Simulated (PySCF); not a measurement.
# [(H2O)FCo(mu-O)2Cr(H2O)F]: magnetic exchange

Wanted: magnetic exchange for [(H2O)FCo(mu-O)2Cr(H2O)F].

Computed with PySCF 2.14.0 and routines of our own; the level stands in each step. Atoms count from 0.

## 1. The starting structure

12 atoms, charge 0, high-spin multiplicity 6; geometry from: idealised, bond lengths from ionic radii.

The system (edge-sharing dimer): [(H2O)FCo(mu-O)2Cr(H2O)F]. The metals (Co(II), Cr(IV)) are 2.64 Å apart; the bridge angle is 96°; the spin sites are atom 0 (3 unpaired) and atom 1 (2 unpaired).

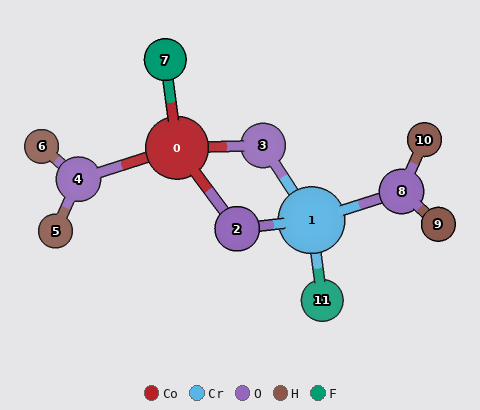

The starting geometry (cobalt red, chromium blue, oxygen purple, hydrogen brown, fluorine teal); sticks join atoms by distance alone.

## 2. Magnetic exchange: PBE0/def2-SVP H:def2-SV(P)

The job: settings as JSON, then the geometry in Å.

```
{"job": {"kind": "bs", "xc": "PBE0", "basis": {"default": "def2-SVP", "H": "def2-SV(P)"}, "grid": 1}, "charge": 0, "high_spin_multiplicity": 6, "spin_sites": [[[0], 3], [[1], 2]]}
Co    -1.306600     0.000000    -0.023500
Cr     1.331400     0.000000    -0.023500
O      0.127300     1.176400    -0.023500
O      0.127300    -1.176400    -0.023500
O     -2.392800     0.000000     1.595900
H     -2.315800     0.589500     2.360100
H     -3.129000    -0.589500     1.814600
F     -2.359300    -0.000000    -1.593200
O      2.322900    -0.000000    -1.501800
H      3.059100     0.589500    -1.720500
H      2.245900    -0.589500    -2.265900
F      2.289500     0.000000     1.404900
```

Method: PBE0/def2-SVP H:def2-SV(P) high-spin and broken-symmetry single points, gas phase.

The run is started by

```
$ OMP_NUM_THREADS=1 python exch_run.py task.json out
```

One launch serves the whole session: the jobs run in the order shown.

Output:

```text
high-spin state, multiplicity 6
final grid: 56224 points
cycle   1  E = -2904.5681316847  dE =  2.303e+01  |g| = 4.695e+00  |ddm| = 4.873e+00
cycle   2  E = -2739.8976029661  dE =  1.647e+02  |g| = 1.335e+01  |ddm| = 2.955e+01
cycle   3  E = -2898.0330535005  dE = -1.581e+02  |g| = 7.079e+00  |ddm| = 2.268e+01
cycle   4  E = -2910.4558446062  dE = -1.242e+01  |g| = 4.895e+00  |ddm| = 7.923e+00
cycle   5  E = -2916.9422257067  dE = -6.486e+00  |g| = 5.079e+00  |ddm| = 5.372e+00
cycle   6  E = -2922.6133310268  dE = -5.671e+00  |g| = 3.410e+00  |ddm| = 4.119e+00
cycle   7  E = -2913.0128057117  dE =  9.601e+00  |g| = 4.336e+00  |ddm| = 4.479e+00
cycle   8  E = -2924.7134148421  dE = -1.170e+01  |g| = 2.852e+00  |ddm| = 2.925e+00
cycle   9  E = -2926.4037784257  dE = -1.690e+00  |g| = 2.297e+00  |ddm| = 1.712e+00
cycle  10  E = -2898.2724744073  dE =  2.813e+01  |g| = 5.951e+00  |ddm| = 5.818e+00
cycle  11  E = -2927.7506431547  dE = -2.948e+01  |g| = 1.312e+00  |ddm| = 5.671e+00
cycle  12  E = -2928.3449997780  dE = -5.944e-01  |g| = 7.872e-01  |ddm| = 1.052e+00
cycle  13  E = -2928.4211421187  dE = -7.614e-02  |g| = 7.039e-01  |ddm| = 1.015e+00
cycle  14  E = -2928.4306446972  dE = -9.503e-03  |g| = 7.501e-01  |ddm| = 7.656e-01
cycle  15  E = -2928.6183063687  dE = -1.877e-01  |g| = 1.776e-01  |ddm| = 3.625e-01
cycle  16  E = -2928.6275937302  dE = -9.287e-03  |g| = 9.359e-02  |ddm| = 1.055e-01
cycle  17  E = -2928.6308029892  dE = -3.209e-03  |g| = 6.203e-02  |ddm| = 1.025e-01
cycle  18  E = -2928.6323216586  dE = -1.519e-03  |g| = 3.540e-02  |ddm| = 6.524e-02
cycle  19  E = -2928.6331118703  dE = -7.902e-04  |g| = 1.437e-02  |ddm| = 4.113e-02
cycle  20  E = -2928.6334794626  dE = -3.676e-04  |g| = 9.268e-03  |ddm| = 2.674e-02
cycle  21  E = -2928.6341594542  dE = -6.800e-04  |g| = 8.304e-03  |ddm| = 5.695e-02
cycle  22  E = -2928.6349110522  dE = -7.516e-04  |g| = 7.473e-03  |ddm| = 6.934e-02
cycle  23  E = -2928.6356760388  dE = -7.650e-04  |g| = 8.169e-03  |ddm| = 7.836e-02
cycle  24  E = -2928.6361821365  dE = -5.061e-04  |g| = 7.231e-03  |ddm| = 5.901e-02
cycle  25  E = -2928.6364238561  dE = -2.417e-04  |g| = 6.474e-03  |ddm| = 2.907e-02
cycle  26  E = -2928.6373788176  dE = -9.550e-04  |g| = 4.495e-03  |ddm| = 1.374e-01
cycle  27  E = -2928.6377428841  dE = -3.641e-04  |g| = 4.035e-03  |ddm| = 6.725e-02
cycle  28  E = -2928.6380305245  dE = -2.876e-04  |g| = 3.738e-03  |ddm| = 6.379e-02
cycle  29  E = -2928.6382704922  dE = -2.400e-04  |g| = 3.237e-03  |ddm| = 6.938e-02
cycle  30  E = -2928.6383988997  dE = -1.284e-04  |g| = 2.372e-03  |ddm| = 4.389e-02
cycle  31  E = -2928.6384882865  dE = -8.939e-05  |g| = 2.292e-03  |ddm| = 3.859e-02
cycle  32  E = -2928.6385612791  dE = -7.299e-05  |g| = 1.983e-03  |ddm| = 3.971e-02
cycle  33  E = -2928.6385925936  dE = -3.131e-05  |g| = 1.750e-03  |ddm| = 2.136e-02
cycle  34  E = -2928.6386103976  dE = -1.780e-05  |g| = 1.439e-03  |ddm| = 1.293e-02
cycle  35  E = -2928.6386285472  dE = -1.815e-05  |g| = 1.028e-03  |ddm| = 1.613e-02
SCF not converged, last energy = -2928.6386285472
restart with level shift 0.3
final grid: 56224 points
cycle   1  E = -2905.4853059006  dE =  2.212e+01  |g| = 4.697e+00  |ddm| = 4.300e+00
cycle   2  E = -2764.3058665747  dE =  1.412e+02  |g| = 1.193e+01  |ddm| = 2.323e+01
cycle   3  E = -2901.8548483677  dE = -1.375e+02  |g| = 6.489e+00  |ddm| = 1.602e+01
cycle   4  E = -2914.2132963533  dE = -1.236e+01  |g| = 4.689e+00  |ddm| = 5.887e+00
cycle   5  E = -2922.3464277630  dE = -8.133e+00  |g| = 3.577e+00  |ddm| = 4.303e+00
cycle   6  E = -2924.0207434066  dE = -1.674e+00  |g| = 3.003e+00  |ddm| = 1.585e+00
cycle   7  E = -2924.5916243033  dE = -5.709e-01  |g| = 2.857e+00  |ddm| = 7.940e-01
cycle   8  E = -2924.7604884324  dE = -1.689e-01  |g| = 2.820e+00  |ddm| = 5.040e-01
cycle   9  E = -2924.9422466182  dE = -1.818e-01  |g| = 2.760e+00  |ddm| = 2.540e-01
cycle  10  E = -2891.3340670936  dE =  3.361e+01  |g| = 6.158e+00  |ddm| = 5.816e+00
...
cycle  56  E = -2928.6386660622  dE = -1.524e-07  |g| = 1.462e-04  |ddm| = 1.187e-03
cycle  57  E = -2928.6386661478  dE = -8.569e-08  |g| = 1.022e-04  |ddm| = 7.333e-04
cycle  58  E = -2928.6386662291  dE = -8.128e-08  |g| = 1.094e-04  |ddm| = 8.457e-04
cycle  59  E = -2928.6386663047  dE = -7.561e-08  |g| = 1.250e-04  |ddm| = 9.763e-04
cycle  60  E = -2928.6386663436  dE = -3.889e-08  |g| = 7.938e-05  |ddm| = 5.273e-04
cycle  61  E = -2928.6386663853  dE = -4.164e-08  |g| = 9.685e-05  |ddm| = 7.288e-04
cycle  62  E = -2928.6386664132  dE = -2.795e-08  |g| = 8.034e-05  |ddm| = 5.624e-04
cycle  63  E = -2928.6386664343  dE = -2.110e-08  |g| = 7.383e-05  |ddm| = 5.123e-04
cycle  64  E = -2928.6386664471  dE = -1.277e-08  |g| = 5.023e-05  |ddm| = 3.173e-04
cycle  65  E = -2928.6386664562  dE = -9.101e-09  |g| = 3.880e-05  |ddm| = 2.400e-04
level shift removed, Fock matrix diagonalised once more
converged SCF energy = -2928.6386664562

broken-symmetry state, M_S = 0.5, start: spins of the second site flipped
final grid: 56224 points
cycle   1  E = -2928.6358669883  dE = -7.298e-03  |g| = 1.554e-02  |ddm| = 1.598e-01
cycle   2  E = -2928.6364016861  dE = -5.347e-04  |g| = 1.462e-02  |ddm| = 5.088e-02
cycle   3  E = -2928.6364293425  dE = -2.766e-05  |g| = 2.048e-02  |ddm| = 2.466e-02
cycle   4  E = -2928.6366596758  dE = -2.303e-04  |g| = 1.086e-02  |ddm| = 2.601e-02
cycle   5  E = -2928.6367617872  dE = -1.021e-04  |g| = 4.284e-03  |ddm| = 1.793e-02
cycle   6  E = -2928.6368352331  dE = -7.345e-05  |g| = 4.159e-03  |ddm| = 2.258e-02
cycle   7  E = -2928.6368804934  dE = -4.526e-05  |g| = 2.815e-03  |ddm| = 1.704e-02
cycle   8  E = -2928.6369108459  dE = -3.035e-05  |g| = 1.848e-03  |ddm| = 1.357e-02
cycle   9  E = -2928.6369476426  dE = -3.680e-05  |g| = 1.588e-03  |ddm| = 1.971e-02
cycle  10  E = -2928.6369601288  dE = -1.249e-05  |g| = 1.449e-03  |ddm| = 7.105e-03
cycle  11  E = -2928.6369890922  dE = -2.896e-05  |g| = 1.271e-03  |ddm| = 1.755e-02
cycle  12  E = -2928.6370114332  dE = -2.234e-05  |g| = 1.216e-03  |ddm| = 1.464e-02
cycle  13  E = -2928.6370448694  dE = -3.344e-05  |g| = 1.125e-03  |ddm| = 2.422e-02
cycle  14  E = -2928.6370645343  dE = -1.966e-05  |g| = 1.159e-03  |ddm| = 1.643e-02
cycle  15  E = -2928.6370811908  dE = -1.666e-05  |g| = 9.846e-04  |ddm| = 1.513e-02
cycle  16  E = -2928.6371008785  dE = -1.969e-05  |g| = 7.966e-04  |ddm| = 2.085e-02
cycle  17  E = -2928.6371145250  dE = -1.365e-05  |g| = 7.565e-04  |ddm| = 1.807e-02
cycle  18  E = -2928.6371238052  dE = -9.280e-06  |g| = 6.209e-04  |ddm| = 1.575e-02
cycle  19  E = -2928.6371295483  dE = -5.743e-06  |g| = 3.973e-04  |ddm| = 1.368e-02
cycle  20  E = -2928.6371322852  dE = -2.737e-06  |g| = 3.655e-04  |ddm| = 8.874e-03
cycle  21  E = -2928.6371333522  dE = -1.067e-06  |g| = 2.623e-04  |ddm| = 4.429e-03
cycle  22  E = -2928.6371337461  dE = -3.939e-07  |g| = 2.292e-04  |ddm| = 1.696e-03
cycle  23  E = -2928.6371341554  dE = -4.093e-07  |g| = 2.207e-04  |ddm| = 1.919e-03
cycle  24  E = -2928.6371343631  dE = -2.077e-07  |g| = 2.244e-04  |ddm| = 1.284e-03
cycle  25  E = -2928.6371347654  dE = -4.023e-07  |g| = 1.366e-04  |ddm| = 2.502e-03
cycle  26  E = -2928.6371349280  dE = -1.626e-07  |g| = 1.195e-04  |ddm| = 1.306e-03
cycle  27  E = -2928.6371350079  dE = -7.992e-08  |g| = 1.105e-04  |ddm| = 8.304e-04
cycle  28  E = -2928.6371350120  dE = -4.089e-09  |g| = 8.630e-05  |ddm| = 1.209e-04
converged SCF energy = -2928.6371350120

<S^2> high spin = 8.7729, broken symmetry = 2.7711
E(HS) - E(BS) = -336.11 cm-1
J_noodleman = 56.02 cm-1
J_unprojected = 42.01 cm-1
J_yamaguchi = 56.00 cm-1
```

Wall time 3.5 min (1 thread of Arm Neoverse N1, shared host).

In short:

| quantity | value |
| --- | --- |
| J (Yamaguchi) | 56 cm⁻¹ |
| low less high spin, projected | 1.3 kcal/mol |

Mulliken spin populations of the high-spin state:

| atom | value (e) |
| --- | --- |
| Co0 | 2.75 |
| Cr1 | 1.79 |
| O2 | 0.13 |
| O3 | 0.18 |
| O4 | 0.01 |
| H5 | 0.01 |
| H6 | 0.00 |
| F7 | 0.09 |
| O8 | 0.00 |
| H9 | 0.01 |
| H10 | 0.01 |
| F11 | 0.03 |

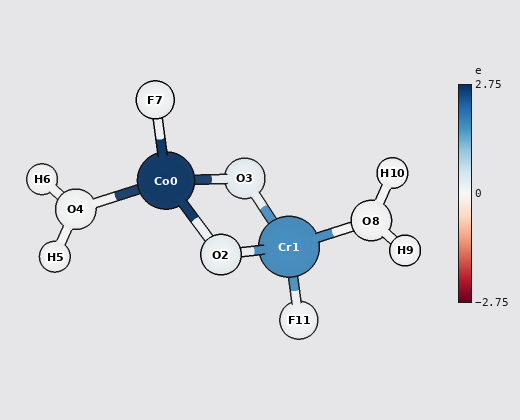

Mulliken spin populations of the high-spin state, as colours on the atoms.

## 3. Magnetic exchange: CASSCF and SC-NEVPT2/def2-SVP H:def2-SV(P) (5,5)

The job, as its differences from that of step 2:

```diff
@@ -1,2 +1,2 @@
-{"job": {"kind": "bs", "xc": "PBE0", "basis": {"default": "def2-SVP", "H": "def2-SV(P)"}, "grid": 1}, "charge": 0, "high_spin_multiplicity": 6, "spin_sites": [[[0], 3], [[1], 2]]}
+{"job": {"kind": "cas", "xc": "PBE0", "basis": {"default": "def2-SVP", "H": "def2-SV(P)"}, "grid": 1, "active": "magnetic", "zfs": false, "npt": 3}, "charge": 0, "high_spin_multiplicity": 6, "spin_sites": [[[0], 3], [[1], 2]]}
 Co    -1.306600     0.000000    -0.023500
```

Method: CASSCF and SC-NEVPT2/def2-SVP H:def2-SV(P) spin states, gas phase.

Output:

```text
start orbitals: natural orbitals of the high-spin PBE0 determinant (converged)
active space: 5 electrons in 5 orbitals, 50 closed; orbitals optimised for multiplicities 6 4 2
macro   0  E = -2924.4611042108  dE =  0.000e+00  |g| = 1.071e+00
macro   1  E = -2924.5482949514  dE = -8.719e-02  |g| = 7.467e-01
macro   2  E = -2924.5810897660  dE = -3.279e-02  |g| = 4.359e-01
macro   3  E = -2924.5887374963  dE = -7.648e-03  |g| = 9.062e-02
macro   4  E = -2924.5896071035  dE = -8.696e-04  |g| = 4.124e-02
macro   5  E = -2924.5901319751  dE = -5.249e-04  |g| = 3.550e-02
macro   6  E = -2924.5903925523  dE = -2.606e-04  |g| = 1.868e-02
macro   7  E = -2924.5904629876  dE = -7.044e-05  |g| = 1.015e-02
macro   8  E = -2924.5905104644  dE = -4.748e-05  |g| = 8.494e-03
macro   9  E = -2924.5905403755  dE = -2.991e-05  |g| = 8.037e-03
macro  10  E = -2924.5905672880  dE = -2.691e-05  |g| = 6.346e-03
macro  11  E = -2924.5905801484  dE = -1.286e-05  |g| = 4.785e-03
macro  12  E = -2924.5905865774  dE = -6.429e-06  |g| = 3.102e-03
macro  13  E = -2924.5905901409  dE = -3.563e-06  |g| = 2.277e-03
macro  14  E = -2924.5905931108  dE = -2.970e-06  |g| = 2.056e-03
macro  15  E = -2924.5905944302  dE = -1.319e-06  |g| = 1.438e-03
macro  16  E = -2924.5905969718  dE = -2.542e-06  |g| = 1.806e-03
macro  17  E = -2924.5905981081  dE = -1.136e-06  |g| = 1.989e-03
macro  18  E = -2924.5906009547  dE = -2.847e-06  |g| = 2.679e-03
macro  19  E = -2924.5906034392  dE = -2.485e-06  |g| = 2.725e-03
macro  20  E = -2924.5906052477  dE = -1.808e-06  |g| = 1.959e-03
macro  21  E = -2924.5906067235  dE = -1.476e-06  |g| = 1.452e-03
macro  22  E = -2924.5906082656  dE = -1.542e-06  |g| = 1.718e-03
macro  23  E = -2924.5906094380  dE = -1.172e-06  |g| = 1.707e-03
macro  24  E = -2924.5906104884  dE = -1.050e-06  |g| = 1.347e-03
macro  25  E = -2924.5906112261  dE = -7.377e-07  |g| = 1.037e-03
macro  26  E = -2924.5906117375  dE = -5.114e-07  |g| = 8.490e-04
macro  27  E = -2924.5906120639  dE = -3.264e-07  |g| = 6.900e-04
macro  28  E = -2924.5906122850  dE = -2.212e-07  |g| = 5.241e-04
macro  29  E = -2924.5906123780  dE = -9.302e-08  |g| = 3.772e-04
macro  30  E = -2924.5906125422  dE = -1.641e-07  |g| = 5.339e-04
macro  31  E = -2924.5906126031  dE = -6.090e-08  |g| = 5.209e-04
macro  32  E = -2924.5906126938  dE = -9.071e-08  |g| = 5.160e-04
macro  33  E = -2924.5906127771  dE = -8.331e-08  |g| = 2.957e-04
CASSCF converged, mean energy = -2924.5906127771
2S+1 = 6  root 0  E(CAS) = -2924.59136476  E(NEVPT2) = -2926.40394591  occupations 1.000 1.000 1.000 1.000 1.000
2S+1 = 4  root 0  E(CAS) = -2924.59049724  E(NEVPT2) = -2926.40330850  occupations 1.023 1.009 1.000 0.991 0.977
2S+1 = 2  root 0  E(CAS) = -2924.58997633  E(NEVPT2) = -2926.40293777  occupations 1.037 1.014 1.000 0.986 0.963
```

It took 31 s on 1 thread of Arm Neoverse N1, shared host.

Key values:

| quantity | value |
| --- | --- |
| J (CASSCF) | 38 cm⁻¹ |
| J (NEVPT2) | 28 cm⁻¹ |
| low less high spin (NEVPT2) | 0.6 kcal/mol |

## 4. Magnetic exchange: wB97X/def2-SVP H:def2-SV(P)

The job, as its differences from that of step 3:

```diff
@@ -1,2 +1,2 @@
-{"job": {"kind": "cas", "xc": "PBE0", "basis": {"default": "def2-SVP", "H": "def2-SV(P)"}, "grid": 1, "active": "magnetic", "zfs": false, "npt": 3}, "charge": 0, "high_spin_multiplicity": 6, "spin_sites": [[[0], 3], [[1], 2]]}
+{"job": {"kind": "bs", "xc": "wB97X", "basis": {"default": "def2-SVP", "H": "def2-SV(P)"}, "grid": 1}, "charge": 0, "high_spin_multiplicity": 6, "spin_sites": [[[0], 3], [[1], 2]]}
 Co    -1.306600     0.000000    -0.023500
```

With the program's defaults for keys left out, this is: wB97X/def2-SVP H:def2-SV(P) high-spin and broken-symmetry single points, gas phase.

Output:

```text
high-spin state, multiplicity 6
final grid: 56224 points
cycle   1  E = -2929.4896532428  dE = -1.315e-03  |g| = 4.342e-02  |ddm| = 1.128e-01
cycle   2  E = -2929.4860439685  dE =  3.609e-03  |g| = 1.099e-01  |ddm| = 8.378e-02
cycle   3  E = -2929.4904268062  dE = -4.383e-03  |g| = 6.731e-03  |ddm| = 6.117e-02
cycle   4  E = -2929.4904534002  dE = -2.659e-05  |g| = 3.916e-03  |ddm| = 8.464e-03
cycle   5  E = -2929.4904695898  dE = -1.619e-05  |g| = 1.256e-03  |ddm| = 7.320e-03
cycle   6  E = -2929.4904741021  dE = -4.512e-06  |g| = 8.842e-04  |ddm| = 3.412e-03
cycle   7  E = -2929.4904780271  dE = -3.925e-06  |g| = 5.677e-04  |ddm| = 4.308e-03
cycle   8  E = -2929.4904795888  dE = -1.562e-06  |g| = 3.848e-04  |ddm| = 2.701e-03
cycle   9  E = -2929.4904806279  dE = -1.039e-06  |g| = 2.432e-04  |ddm| = 3.059e-03
cycle  10  E = -2929.4904808430  dE = -2.151e-07  |g| = 1.668e-04  |ddm| = 1.072e-03
cycle  11  E = -2929.4904810051  dE = -1.621e-07  |g| = 1.101e-04  |ddm| = 1.189e-03
cycle  12  E = -2929.4904810649  dE = -5.974e-08  |g| = 9.334e-05  |ddm| = 5.919e-04
cycle  13  E = -2929.4904811297  dE = -6.482e-08  |g| = 6.690e-05  |ddm| = 7.874e-04
cycle  14  E = -2929.4904811529  dE = -2.325e-08  |g| = 5.932e-05  |ddm| = 3.698e-04
cycle  15  E = -2929.4904811753  dE = -2.238e-08  |g| = 4.223e-05  |ddm| = 4.693e-04
cycle  16  E = -2929.4904811888  dE = -1.349e-08  |g| = 3.039e-05  |ddm| = 3.789e-04
cycle  17  E = -2929.4904811968  dE = -7.955e-09  |g| = 2.452e-05  |ddm| = 2.901e-04
converged SCF energy = -2929.4904811968

broken-symmetry state, M_S = 0.5, start: spins of the second site flipped
final grid: 56224 points
cycle   1  E = -2929.4871932751  dE = -5.736e-03  |g| = 2.108e-02  |ddm| = 1.042e-01
cycle   2  E = -2929.4880820788  dE = -8.888e-04  |g| = 1.020e-02  |ddm| = 4.564e-02
cycle   3  E = -2929.4884717360  dE = -3.897e-04  |g| = 6.847e-03  |ddm| = 3.902e-02
cycle   4  E = -2929.4885678270  dE = -9.609e-05  |g| = 4.848e-03  |ddm| = 1.457e-02
cycle   5  E = -2929.4886810107  dE = -1.132e-04  |g| = 3.985e-03  |ddm| = 2.373e-02
cycle   6  E = -2929.4887213400  dE = -4.033e-05  |g| = 3.070e-03  |ddm| = 1.078e-02
cycle   7  E = -2929.4887634069  dE = -4.207e-05  |g| = 2.470e-03  |ddm| = 1.373e-02
cycle   8  E = -2929.4888001283  dE = -3.672e-05  |g| = 1.842e-03  |ddm| = 1.464e-02
cycle   9  E = -2929.4888191265  dE = -1.900e-05  |g| = 1.614e-03  |ddm| = 8.406e-03
cycle  10  E = -2929.4888475380  dE = -2.841e-05  |g| = 1.379e-03  |ddm| = 1.379e-02
cycle  11  E = -2929.4888745707  dE = -2.703e-05  |g| = 1.276e-03  |ddm| = 1.455e-02
cycle  12  E = -2929.4888936585  dE = -1.909e-05  |g| = 1.166e-03  |ddm| = 1.131e-02
cycle  13  E = -2929.4889178719  dE = -2.421e-05  |g| = 1.105e-03  |ddm| = 1.538e-02
cycle  14  E = -2929.4889307257  dE = -1.285e-05  |g| = 1.052e-03  |ddm| = 8.777e-03
cycle  15  E = -2929.4889455342  dE = -1.481e-05  |g| = 1.033e-03  |ddm| = 1.063e-02
cycle  16  E = -2929.4889639091  dE = -1.837e-05  |g| = 9.312e-04  |ddm| = 1.391e-02
cycle  17  E = -2929.4889742154  dE = -1.031e-05  |g| = 8.799e-04  |ddm| = 8.392e-03
cycle  18  E = -2929.4889925675  dE = -1.835e-05  |g| = 7.899e-04  |ddm| = 1.630e-02
cycle  19  E = -2929.4890074727  dE = -1.491e-05  |g| = 6.756e-04  |ddm| = 1.512e-02
cycle  20  E = -2929.4890231463  dE = -1.567e-05  |g| = 5.578e-04  |ddm| = 1.920e-02
cycle  21  E = -2929.4890310394  dE = -7.893e-06  |g| = 4.821e-04  |ddm| = 1.241e-02
cycle  22  E = -2929.4890378040  dE = -6.765e-06  |g| = 4.018e-04  |ddm| = 1.370e-02
cycle  23  E = -2929.4890393786  dE = -1.575e-06  |g| = 3.970e-04  |ddm| = 3.794e-03
cycle  24  E = -2929.4890410104  dE = -1.632e-06  |g| = 3.529e-04  |ddm| = 4.422e-03
cycle  25  E = -2929.4890427477  dE = -1.737e-06  |g| = 2.933e-04  |ddm| = 4.873e-03
cycle  26  E = -2929.4890429453  dE = -1.976e-07  |g| = 2.756e-04  |ddm| = 6.819e-04
cycle  27  E = -2929.4890441507  dE = -1.205e-06  |g| = 2.300e-04  |ddm| = 3.971e-03
cycle  28  E = -2929.4890446443  dE = -4.936e-07  |g| = 1.824e-04  |ddm| = 2.028e-03
cycle  29  E = -2929.4890451254  dE = -4.811e-07  |g| = 1.450e-04  |ddm| = 2.324e-03
cycle  30  E = -2929.4890452795  dE = -1.540e-07  |g| = 1.332e-04  |ddm| = 9.479e-04
cycle  31  E = -2929.4890454781  dE = -1.986e-07  |g| = 1.200e-04  |ddm| = 1.135e-03
cycle  32  E = -2929.4890455613  dE = -8.323e-08  |g| = 1.195e-04  |ddm| = 5.817e-04
cycle  33  E = -2929.4890456413  dE = -7.997e-08  |g| = 1.140e-04  |ddm| = 4.789e-04
cycle  34  E = -2929.4890458454  dE = -2.041e-07  |g| = 9.906e-05  |ddm| = 1.344e-03
cycle  35  E = -2929.4890459346  dE = -8.927e-08  |g| = 9.897e-05  |ddm| = 6.475e-04
SCF not converged, last energy = -2929.4890459346
restart with level shift 0.3
final grid: 56224 points
cycle   1  E = -2929.4862123202  dE = -4.755e-03  |g| = 2.916e-02  |ddm| = 7.420e-02
cycle   2  E = -2929.4873762215  dE = -1.164e-03  |g| = 1.636e-02  |ddm| = 3.957e-02
cycle   3  E = -2929.4880132088  dE = -6.370e-04  |g| = 9.950e-03  |ddm| = 3.489e-02
cycle   4  E = -2929.4883056407  dE = -2.924e-04  |g| = 8.098e-03  |ddm| = 2.511e-02
cycle   5  E = -2929.4884713842  dE = -1.657e-04  |g| = 5.173e-03  |ddm| = 1.894e-02
cycle   6  E = -2929.4885675562  dE = -9.617e-05  |g| = 4.223e-03  |ddm| = 1.486e-02
cycle   7  E = -2929.4886498126  dE = -8.226e-05  |g| = 2.958e-03  |ddm| = 1.620e-02
cycle   8  E = -2929.4886984517  dE = -4.864e-05  |g| = 2.444e-03  |ddm| = 1.227e-02
cycle   9  E = -2929.4887407407  dE = -4.229e-05  |g| = 2.077e-03  |ddm| = 1.284e-02
cycle  10  E = -2929.4887690293  dE = -2.829e-05  |g| = 1.871e-03  |ddm| = 9.905e-03
...
cycle  42  E = -2929.4890464034  dE = -1.372e-07  |g| = 1.055e-04  |ddm| = 1.488e-03
cycle  43  E = -2929.4890464560  dE = -5.255e-08  |g| = 7.109e-05  |ddm| = 6.084e-04
cycle  44  E = -2929.4890465230  dE = -6.701e-08  |g| = 7.553e-05  |ddm| = 9.399e-04
cycle  45  E = -2929.4890466001  dE = -7.710e-08  |g| = 8.530e-05  |ddm| = 1.270e-03
cycle  46  E = -2929.4890466318  dE = -3.168e-08  |g| = 5.266e-05  |ddm| = 5.462e-04
cycle  47  E = -2929.4890466718  dE = -4.001e-08  |g| = 6.195e-05  |ddm| = 8.866e-04
cycle  48  E = -2929.4890466978  dE = -2.601e-08  |g| = 5.188e-05  |ddm| = 6.960e-04
cycle  49  E = -2929.4890467080  dE = -1.018e-08  |g| = 3.007e-05  |ddm| = 2.758e-04
cycle  50  E = -2929.4890467220  dE = -1.401e-08  |g| = 4.299e-05  |ddm| = 5.874e-04
cycle  51  E = -2929.4890467274  dE = -5.432e-09  |g| = 2.589e-05  |ddm| = 2.770e-04
level shift removed, Fock matrix diagonalised once more
converged SCF energy = -2929.4890467274

<S^2> high spin = 8.7698, broken symmetry = 2.7649
E(HS) - E(BS) = -314.83 cm-1
J_noodleman = 52.47 cm-1
J_unprojected = 39.35 cm-1
J_yamaguchi = 52.43 cm-1
```

It took 3.4 min on 1 thread of Arm Neoverse N1, shared host.

In short:

| quantity | value |
| --- | --- |
| J (Yamaguchi) | 52 cm⁻¹ |
| low less high spin, projected | 1.2 kcal/mol |

[end of part 1 of 2]
